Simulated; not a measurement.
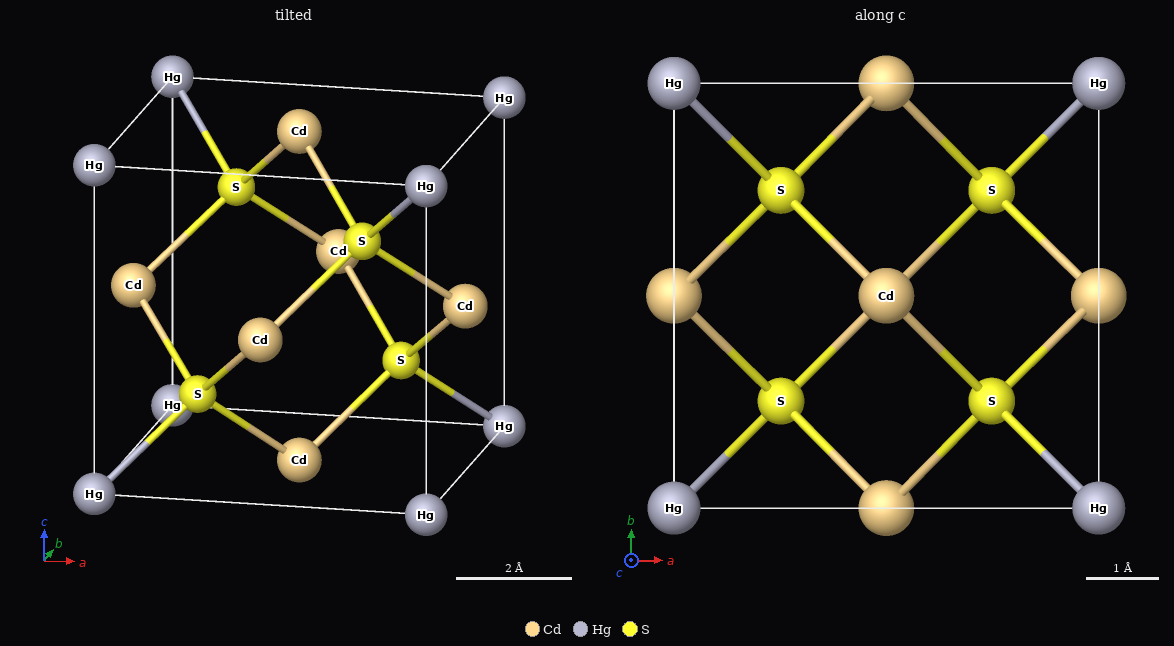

We look at a ball-and-stick model of the crystal slightly off an axis and along the c axis. The wireframe shows the conventional unit cell.

Cd3HgS4, space group P-43m (No. 215), a = 5.942 Å, b = 5.942 Å, c = 5.942 Å, α = 90.00°, β = 90.00°, γ = 90.00°. The structure was taken from a structure type filled with these elements by a generator (whether the compound takes this form wasn't checked). Earlier steps of the study may have refined or changed the cell and positions. The program was used for an electronic-structure calculation on it.

This one geometry was computed with an electronic-structure code (DFT, plane waves, PAW) at three levels of theory: PBE, r2SCAN and LDA.

Q: Which level gives the highest pressure at this volume, and what does that say about its equilibrium volume?

A: Highest: PBE (0.0 GPa), which points to the largest equilibrium volume. Lowest, with the smallest volume: LDA (-4.9 GPa). Levels within 0.5 GPa of each other can't be told apart.

Q: How does the band gap change with the level of theory?

A: LDA: a gap of 0.36 eV, direct; PBE: a gap of 0.62 eV, direct; r2SCAN: a gap of 1.00 eV, direct.

Q: Collect the results in a table.

A:
| level | cutoff (eV) | k-mesh of the run's cell | gap (eV) | pressure (GPa) |
| --- | --- | --- | --- | --- |
| PBE | 420 | 6×6×6 | 0.62 | 0.0 |
| r2SCAN | 500 | 6×6×6 | 1.00 | -1.5 |
| LDA | 420 | 6×6×6 | 0.36 | -4.9 |

Gaps are taken on the k-mesh, the band path or extra points of each run.

Wall-clock times with 8 atoms in the input: LDA single point, 3.8 min; PBE single point, 4 min; r2SCAN single point, 5.4 min. They ran on one thread of Intel Xeon Platinum 8259CL (Skylake/Cascade Lake). Launch command: `dft run input.yaml --threads 1 --pin off --max-ram 2560MiB --backend cpu --events-out ev --progress --plain --runs-dir out`. The times give a sense of scale, and aren't a controlled comparison. The hosts were shared with other jobs. The program was a development build.
